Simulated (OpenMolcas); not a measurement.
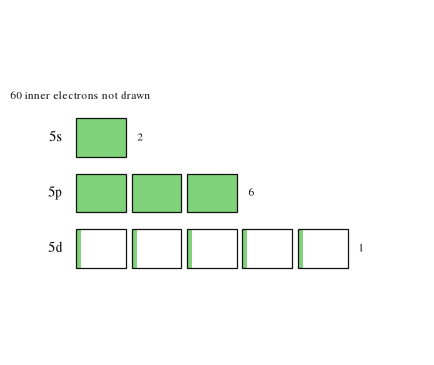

Fig. 1: The outer shells of the leading configuration of the lowest level: a box for each of the 2l + 1 orbitals, shaded by the share of the shell that is filled, with the electron count at the right.

**Multiconfigurational calculation, with input and output: Re⁶⁺ complex**

System: Re⁶⁺ with 6 ligands (O and Cl; tetragonal octahedron, 1.93 Å), neutralised by 6 outer point charges of +0.67 e, whose field is part of the energies.
Method: state-averaged SS-CASPT2, IPEA shift 0, imaginary shift 0.1 hartree, closed shells 5s 5p of the metal and the valence shells of the ligands correlated, active space 1 electron in the shell 5d, basis ANO-RCC-VTZP on the metal and ANO-RCC-VDZP on the ligands, DKH2 scalar Hamiltonian, spin-orbit coupling by RASSI with atomic mean-field integrals (OpenMolcas).

**Results in brief**

```tsv
quantity	value
outcome	converged
energy of the lowest spin-free term	−17900.95494 hartree
energy of the lowest spin-orbit level	−17900.96309 hartree
CASPT2 correlation energy	−1.8170 hartree
largest spread among components of a term	0.0 cm⁻¹
lowest reference weight	0.576
hardware	1 thread of Arm Neoverse V1, 24 GiB of memory available, shared host
wall time	40 s
peak memory	0.65 GiB
```

**Remarks**

To bear in mind: covalent bonds, ligand orbitals missing from the active space; bare point charges leave oxide and sulfide ligands too diffuse, field too small; distances are set from ionic radii, not optimised.

**Input file**
```
&GATEWAY
Coord
7

Re 0.0 0.0 0.0
O 1.930000 0.000000 0.000000
O 0.000000 1.930000 0.000000
O -1.930000 0.000000 0.000000
O 0.000000 -1.930000 0.000000
Cl 0.000000 0.000000 2.171250
Cl 0.000000 0.000000 -2.171250
Basis=Re.ANO-RCC-VTZP,Cl.ANO-RCC-VDZP,O.ANO-RCC-VDZP
Group=XYZ
NoMove
AngMom=0.0 0.0 0.0
AMFI
RICD
XField
3 Angstrom 0
4.730000 0.000000 0.000000 0.666667
0.000000 4.730000 0.000000 0.666667
0.000000 0.000000 4.971250 0.666667
&SEWARD
&RASSCF
FileOrb=start.orb
Symmetry=1
Spin=2
nActEl=1 0 0
Inactive=34 38
Ras2=5 0
CIRoot=5 5 1
SDav=5
CIMx=300
Iter=150 100
PrWF=0.3
OrbListing=Nothing
MaxOrb=0
LevShft=1.0
>>> COPY $Project.JobIph JOB001
&RASSI
NrOfJobIphs=1 5
1 2 3 4 5
IphNames
JOB001
EJob
SpinOrbit
DIPRint=1.0
SOCoupling=1000.0
Subsets=2
Property=9
'ANGMOM' 1 'ANGMOM' 2 'ANGMOM' 3 'MLTPL  1' 1 'MLTPL  1' 2 'MLTPL  1' 3
'AMFI' 1 'AMFI' 2 'AMFI' 3
SOProperty=3
'ANGMOM' 1 'ANGMOM' 2 'ANGMOM' 3
>>> COPY JOB001 $Project.JobIph
&CASPT2
Multistate=5 1 2 3 4 5
NoMult
Frozen=21 23
IPEA=0.0
Imaginary=0.1
MaxIter=60
WThr=0.0 0.3 0.05
PrWF=0.5
NoMix
```

The file start.orb holds starting orbitals from an earlier step. A driver script formed the levels outside the program, from RASSI's spin-orbit matrix and the CASPT2 energies (for multi-state variants, the effective Hamiltonian), averaged over the components of each term or state. The log and the time are those of the CASPT2 step.

Run as:
```bash
OMP_NUM_THREADS=1 MOLCAS_MEM=2457 MOLCAS_PROJECT=a pymolcas a.inp > a.log  # once for each step of the input, in one work folder
```

**Log (extracts)**
```
--- CASPT2 ---
Orbital specifications:
      -----------------------

      Symmetry species                           1   2
                                                ag  au
      Frozen orbitals                           21  23
      Inactive orbitals                         13  15
      Active orbitals                            5   0
      Secondary orbitals                        58  61
      Deleted orbitals                           0   0
      Number of basis functions                 97  99
Type of calculation                        SS-CASPT2
      Fock operator                              state-specific
      IPEA shift                                 0.00
      Real shift                                 0.00
      Imaginary shift                            0.10
      The input orbitals will be transformed to quasi-canonical
Reference energy:      -17899.1379481737
      E2 (Non-variational):      -1.8133098098
      Shift correction:          -0.0036779864
      E2 (Variational):          -1.8169877962
      Total energy:          -17900.9549359699
      Residual norm:              0.0000001417
      Reference weight:           0.59080
      Contributions to the CASPT2 correlation energy
      Active & Virtual Only:         -0.0000000126
      One Inactive Excited:          -0.0941719797
      Two Inactive Excited:          -1.7191378175
Reference energy:      -17899.1379481737
      E2 (Non-variational):      -1.8133098097
      Shift correction:          -0.0036779864
      E2 (Variational):          -1.8169877961
      Total energy:          -17900.9549359698
      Residual norm:              0.0000001417
      Reference weight:           0.59080
      Contributions to the CASPT2 correlation energy
      Active & Virtual Only:         -0.0000000126
      One Inactive Excited:          -0.0941719798
      Two Inactive Excited:          -1.7191378173
::    CASPT2 Root  1     Total energy: -17900.95493597
::    CASPT2 Root  2     Total energy: -17900.95493597
::    CASPT2 Root  3     Total energy: -17900.92418401
::    CASPT2 Root  4     Total energy: -17900.88165384
::    CASPT2 Root  5     Total energy: -17900.75230741
```

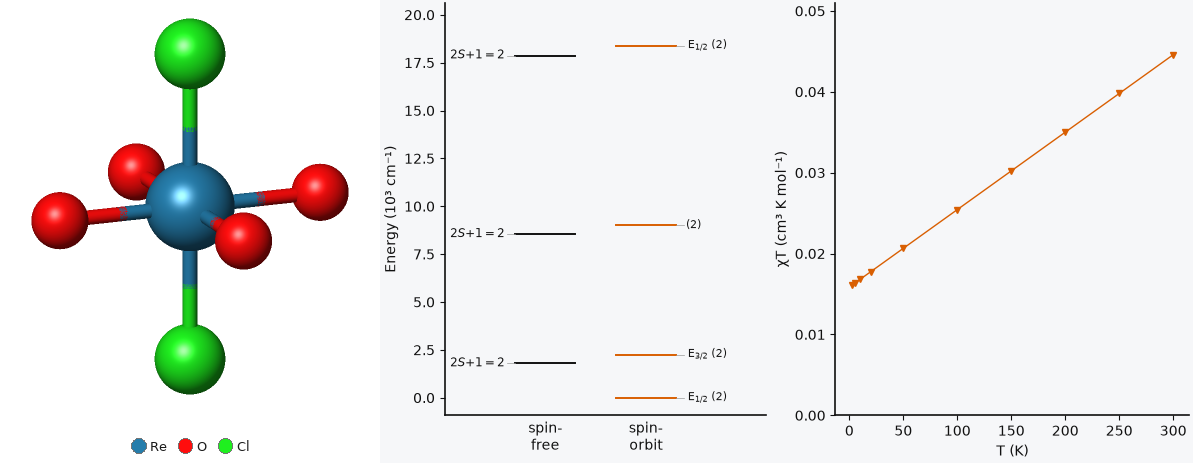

Fig. 2: Re⁶⁺ (5d) with 6 ligands, O²⁻ with axial Cl⁻, at 1.93 Å (arrangement: tetragonal octahedron, D4h), axial distortion 1.125, neutralised by outer point charges of +0.67 e, and its levels and susceptibility. Labels give the representation in O, Td, D4 or D3 as the site allows (double group for half-integer spin) where it could be assigned and, in brackets, the degeneracy; spin-free states, where drawn, share the zero of the spin-orbit levels. Powder susceptibility by Van Vleck's formula. The ground level is E₁/₂, a Kramers doublet, 100 % from states of spin multiplicity 2. Its principal g values are 0.27, 0.27 and 0.60. The next level lies at 2,260 cm⁻¹ (E₃/₂). χT is 0.0161 cm³ K mol⁻¹ at 2 K and 0.0446 at 300 K, an effective moment of 0.60 μB.
